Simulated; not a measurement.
C$_{2}$HF$_{3}$Ge

```tsv
atom	x (Å)	y (Å)	z (Å)
C	0.5766	-1.9254	0.4229
C	0.2425	-0.7989	0.1704
Ge	-0.2741	0.9444	-0.2204
F	-1.8011	1.0080	-0.9715
F	0.8203	1.7174	-1.2714
F	-0.3761	1.9119	1.1772
H	0.8731	-2.9255	0.6472
```

Geometry: PBE0-D4/def2-TZVP.

Method: RKS PBE0-D4/def2-TZVPP.

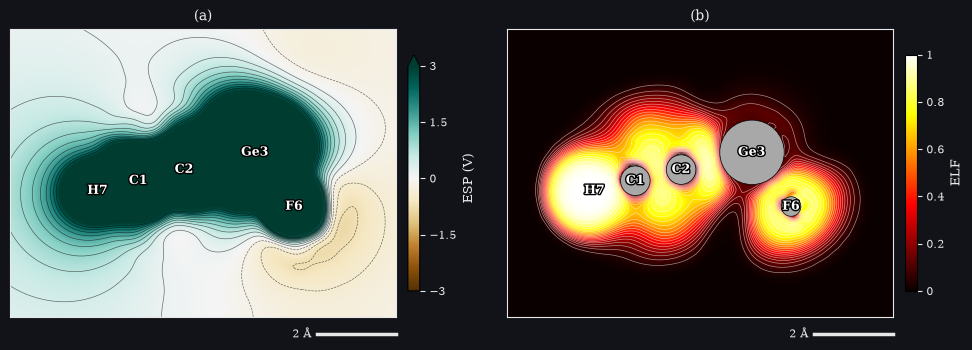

Figure 1. (a) molecular electrostatic potential; (b) ELF on the plane of atoms C2, Ge3 and F6. Grey discs cover the atomic cores in the ELF map.

Read the bonding off the picture.

Answer.
- Atoms in the plane: C, Ge, F and H.
- C–C (1.20 Å): the ELF peaks at about 0.85 between the atoms: a short, multiple covalent bond.
- Ge–F (1.70 Å): the ELF peaks at about 0.80 in the valence shell of F, 0.6 Å from its nucleus, and is about 0.25 at the midpoint.
- C–Ge (1.86 Å): the ELF peaks at about 0.95 in the valence shell of C, 0.6 Å from its nucleus, and is about 0.60 at the midpoint.
- C–H (1.07 Å): the ELF climbs to about 1 towards the hydrogen, as it does in any bond to H; a covalent bond by its length.
- The ELF also peaks beside F6, away from the bonds: lone-pair regions.
- In this plane, outside the dense part of the molecule, the potential is most negative (−0.8 V) near F6.

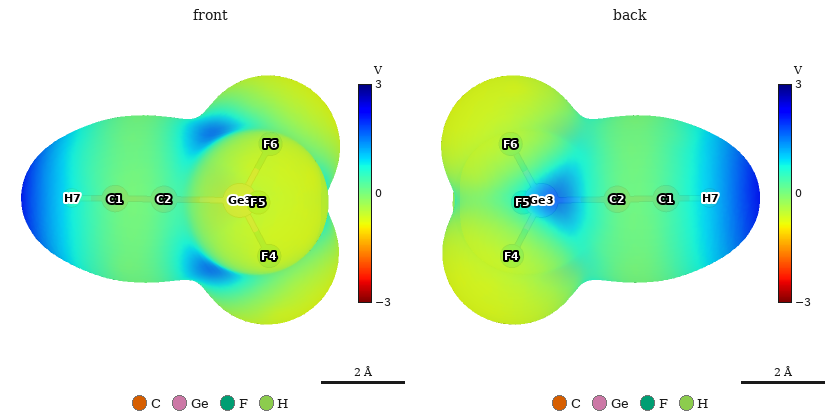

Figure 2. The electrostatic potential painted on the density surface at 0.001 e/bohr³, seen from the front and from behind; the colour scale runs from red (negative) to blue (positive).

Describe the electrostatic potential map.

Answer. The most negative region (about −0.7 V) lies over F4, F5 and F6, the most positive (about +2.1 V) over H7.

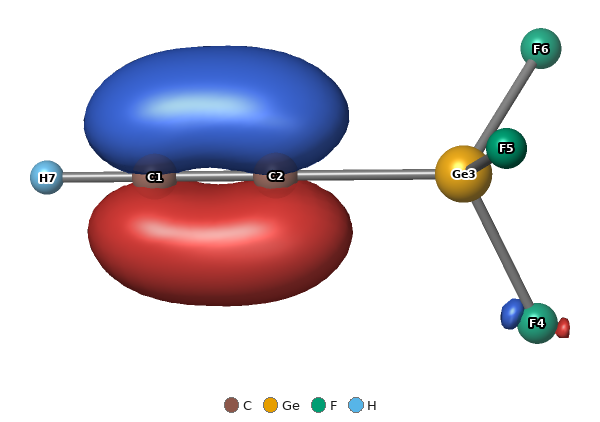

Figure 3. The HOMO at ±0.2 Å⁻³ᐟ² (blue and red are the two phases), seen across its widest extent.

What is the character of this orbital?

Answer. It lies mainly on C2 (about 45 %) and C1 (about 45 %); π-bonding across C2–C1. It is one of a degenerate set, so its orientation is arbitrary. Its energy is −9.64 eV.

A run of the PBE0-D4/def2-TZVPP single point behind this (7 atoms in its input) took 2.6 s of wall time on 4 threads of Arm Neoverse V1. Command: `dft run in.yaml --threads 4 --pin off --events-out ev --progress --plain --max-ram 10444MiB`. The host was shared, so the time is rough. The program was a development build.
